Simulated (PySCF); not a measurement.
C3H7GeNO2: excited-state calculation

System: C3H7GeNO2.
Method: TDA PBE/6-311G**, vertical, gas phase, core orbitals frozen in the response (PySCF 2.14.0).

The geometry comes from this level: GFN2-xTB. It belongs to a series of runs on one base structure; here: PBE/6-311G**; 3 states, TDA; damp 0.1.

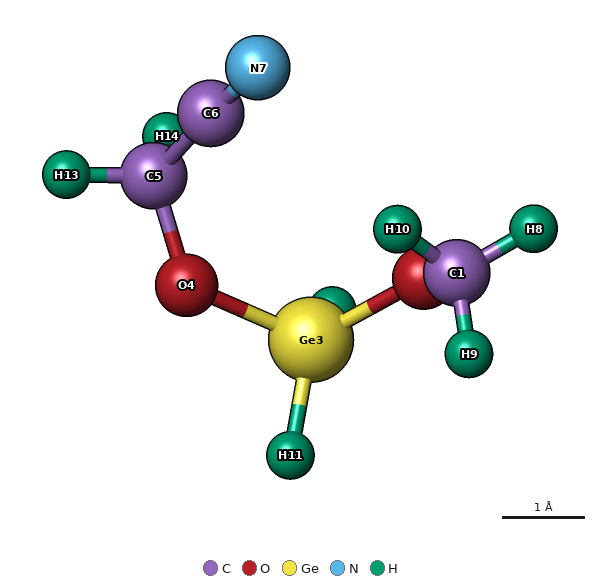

Figure 1. The structure as given in the input (ball-and-stick view, seen at a tilt; atoms are numbered from 1 in the order of the input). Sticks mark near contacts.

Key numbers

```json
{"quantity": "outcome", "value": "converged"}
{"quantity": "total energy", "value": "−2400.068624 hartree"}
{"quantity": "HOMO", "value": "−6.54 eV"}
{"quantity": "LUMO", "value": "−1.06 eV"}
{"quantity": "dipole moment", "value": "2.68 D"}
{"quantity": "mean polarisability", "value": "69.60 a.u."}
{"quantity": "lowest singlet excitation", "value": "5.67 eV"}
{"quantity": "hardware", "value": "1 CPU thread, shared host"}
{"quantity": "wall time", "value": "1.8 min"}
{"quantity": "peak memory", "value": "0.72 GiB"}
```

Settings chosen away from the usual ones: PBE/6-311G**; 3 states, TDA; damp 0.1. Spin–orbit coupling is left out, which matters for the heavy atoms.

Input
```
{"job": {"kind": "uv", "xc": "PBE", "basis": "6-311G**", "nstates": 3, "ntriplets": 2, "tda": true, "scf": {"damp": 0.1}}, "charge": 0, "multiplicity": 1}
C      1.807119     0.647319     1.014563
O      1.384903     0.647129    -0.337364
Ge     0.666207    -0.614910    -1.289870
O     -0.891346    -1.160169    -0.647462
C     -2.021845    -0.377227    -0.340625
C     -1.822329     0.415371     0.855295
N     -1.618371     1.019330     1.803907
H      2.233390     1.632284     1.208946
H      2.567584    -0.115641     1.192484
H      0.967788     0.482317     1.693744
H      1.358999    -1.941898    -1.264101
H      0.511858     0.131461    -2.579546
H     -2.858736    -1.068331    -0.169189
H     -2.285900     0.302490    -1.162948
```

The first line tells a small driver script what to run in PySCF; the rest is the geometry in Å.

Command:
```bash
OMP_NUM_THREADS=1 python <driver script> task.json out
```

Log
```
damping 0.10 in the first 6 cycles
final grid: 117680 points
cycle   1  E = -2399.7392751059  dE = -9.437e-01  |g| = 2.232e+00  |ddm| = 3.152e+00
cycle   2  E = -2398.6225584305  dE =  1.117e+00  |g| = 2.943e+00  |ddm| = 3.309e+00
cycle   3  E = -2396.1076109907  dE =  2.515e+00  |g| = 5.096e+00  |ddm| = 4.494e+00
cycle   4  E = -2376.9723416422  dE =  1.914e+01  |g| = 8.067e+00  |ddm| = 2.045e+01
cycle   5  E = -2330.5686484497  dE =  4.640e+01  |g| = 2.057e+01  |ddm| = 2.346e+01
cycle   6  E = -2277.1585298036  dE =  5.341e+01  |g| = 1.967e+01  |ddm| = 2.866e+01
cycle   7  E = -1841.4121547725  dE =  4.357e+02  |g| = 3.758e+01  |ddm| = 8.205e+01
cycle   8  E = -2362.8267016576  dE = -5.214e+02  |g| = 1.153e+01  |ddm| = 7.835e+01
cycle   9  E = -2254.9841913648  dE =  1.078e+02  |g| = 1.758e+01  |ddm| = 5.481e+01
cycle  10  E = -2353.8572740291  dE = -9.887e+01  |g| = 1.222e+01  |ddm| = 5.542e+01
cycle  11  E = -2368.5680612729  dE = -1.471e+01  |g| = 9.303e+00  |ddm| = 1.672e+01
cycle  12  E = -2376.8487209967  dE = -8.281e+00  |g| = 7.476e+00  |ddm| = 1.419e+01
cycle  13  E = -2392.1946517208  dE = -1.535e+01  |g| = 4.516e+00  |ddm| = 1.058e+01
cycle  14  E = -2387.7388288130  dE =  4.456e+00  |g| = 4.439e+00  |ddm| = 8.617e+00
cycle  15  E = -2392.2888105097  dE = -4.550e+00  |g| = 4.913e+00  |ddm| = 8.742e+00
cycle  16  E = -2399.2731330210  dE = -6.984e+00  |g| = 1.975e+00  |ddm| = 3.373e+00
cycle  17  E = -2398.6429319987  dE =  6.302e-01  |g| = 2.452e+00  |ddm| = 3.117e+00
cycle  18  E = -2399.9302873207  dE = -1.287e+00  |g| = 8.770e-01  |ddm| = 2.545e+00
cycle  19  E = -2400.0177108755  dE = -8.742e-02  |g| = 4.492e-01  |ddm| = 8.200e-01
cycle  20  E = -2400.0479801223  dE = -3.027e-02  |g| = 3.034e-01  |ddm| = 3.703e-01
cycle  21  E = -2400.0634694235  dE = -1.549e-02  |g| = 1.434e-01  |ddm| = 1.583e-01
cycle  22  E = -2400.0668258330  dE = -3.356e-03  |g| = 9.568e-02  |ddm| = 1.594e-01
cycle  23  E = -2400.0685816292  dE = -1.756e-03  |g| = 1.289e-02  |ddm| = 6.484e-02
cycle  24  E = -2400.0686174642  dE = -3.583e-05  |g| = 5.147e-03  |ddm| = 1.650e-02
cycle  25  E = -2400.0686220308  dE = -4.567e-06  |g| = 2.850e-03  |ddm| = 5.784e-03
cycle  26  E = -2400.0686223368  dE = -3.060e-07  |g| = 2.828e-03  |ddm| = 4.143e-03
cycle  27  E = -2400.0686240587  dE = -1.722e-06  |g| = 1.205e-04  |ddm| = 1.924e-03
cycle  28  E = -2400.0686240621  dE = -3.345e-09  |g| = 4.730e-05  |ddm| = 1.613e-04
cycle  29  E = -2400.0686240621  dE = -5.548e-11  |g| = 4.857e-05  |ddm| = 6.060e-05
cycle  30  E = -2400.0686240625  dE = -3.847e-10  |g| = 1.529e-05  |ddm| = 3.654e-05
converged SCF energy = -2400.0686240625

Static polarisability (au): isotropic 69.596, principal 56.580 71.404 80.806

Singlet excitations
state   eV       nm        f      main configurations
  1   5.6664    218.8   0.02094   H->L 0.92
  2   5.9068    209.9   0.00528   H-1->L 0.95
  3   6.2579    198.1   0.00598   H-2->L 0.95

Triplet excitations (Tamm-Dancoff, eV): 5.3787 5.7209
```

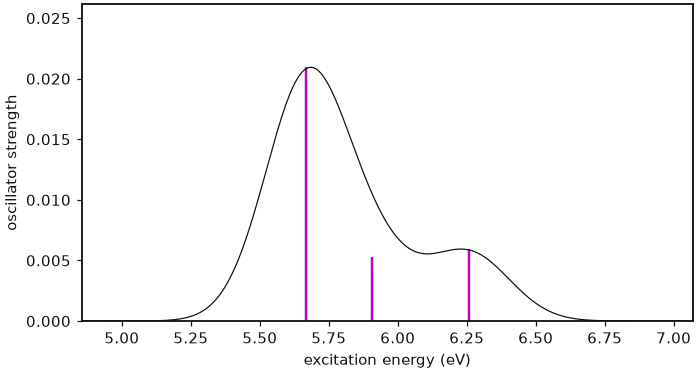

Figure 2. Computed excitations as sticks (degenerate states added up, dark ones marked on the axis), with a Gaussian envelope of 0.35 eV full width at half maximum, scaled to the tallest. Of the 3 states the lowest lies at 5.67 eV (f = 0.021); the strongest line is at 5.67 eV, or 219 nm (f = 0.021).

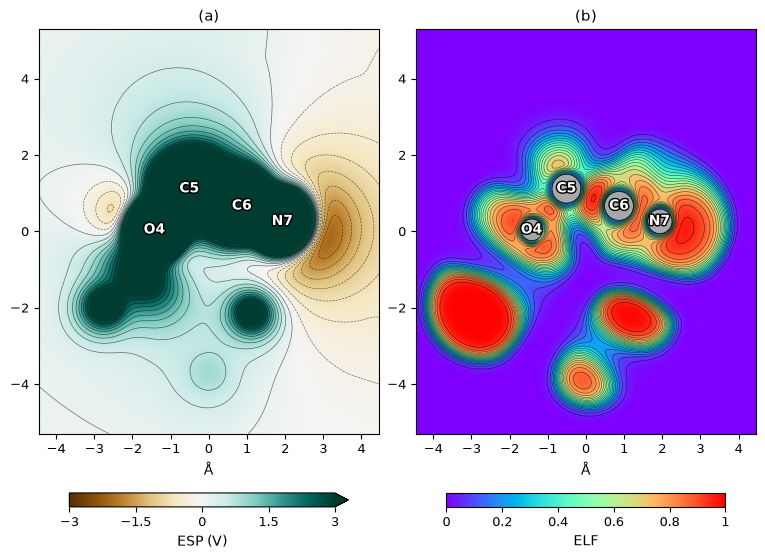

Figure 3. (a) electrostatic potential; (b) ELF on the plane of atoms O4, C5 and C6. Grey discs, where drawn, cover atomic cores. The section cuts through O, C and N sites. C–N (1.14 Å): the ELF peaks at about 0.85 between the atoms; a double or triple bond. C–O (1.41 Å): the ELF peaks at about 0.85 between the atoms (a shared but strongly polarised pair). C–C (1.45 Å): the ELF peaks at about 0.95 between the atoms, as expected for localised, shared-pair bonding.

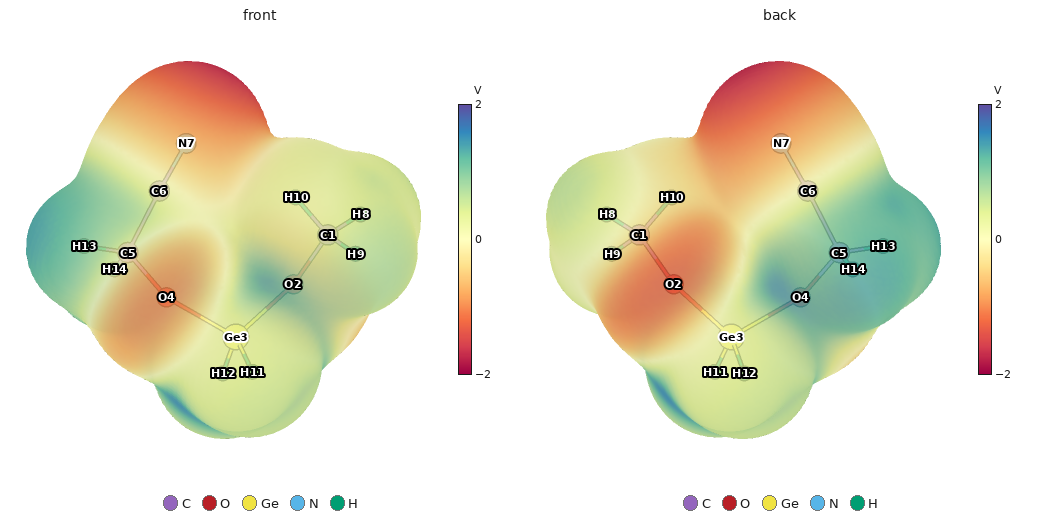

Figure 4. The electrostatic potential painted on the density surface at 0.002 e/bohr³, seen face on and from behind; the colour scale runs from red (negative) to blue (positive).

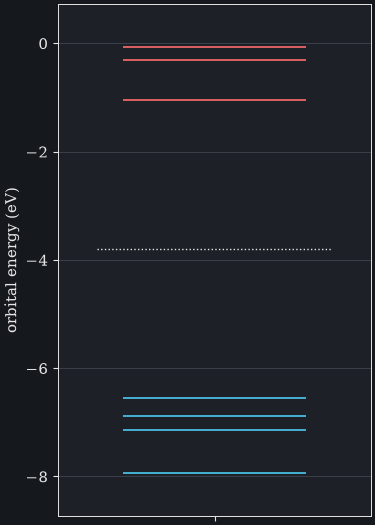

Figure 5. Orbital energies near the frontier; the dotted line parts filled from empty levels, and levels within 0.02 eV of each other stand side by side. Highest filled −6.54 eV, lowest empty −1.06 eV, 5.48 eV apart.

Hardware used: one thread of Arm Neoverse N1. The machine was shared with other jobs.
